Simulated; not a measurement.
# Structure: 1T-SiSe₂ monolayer

1T-SiSe₂ monolayer; a = 3.474 Å in the plane. Cell and atoms were relaxed with PBE with D3(BJ) dispersion.

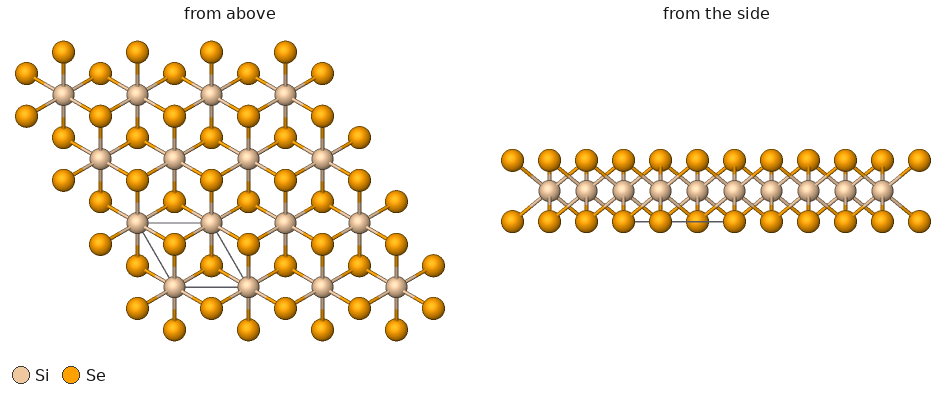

From bottom to top the planes hold Se, Si, Se, and the layer measures 2.87 Å from the lowest to the highest nuclei. Each Si has six Se neighbours, 2.47 Å away, at the corners of a regular octahedron. Seen from above, the upper and lower neighbours of Si show at different places, turned by about 60°, which tells the octahedron from a prism.

Cost of the run (cell relaxation, PBE-D3(BJ), SiSe2, 3 atoms, k-mesh 12×12×1, cutoff 420 eV): 35 s of wall time on 2 threads of Arm Neoverse V1, shared host.
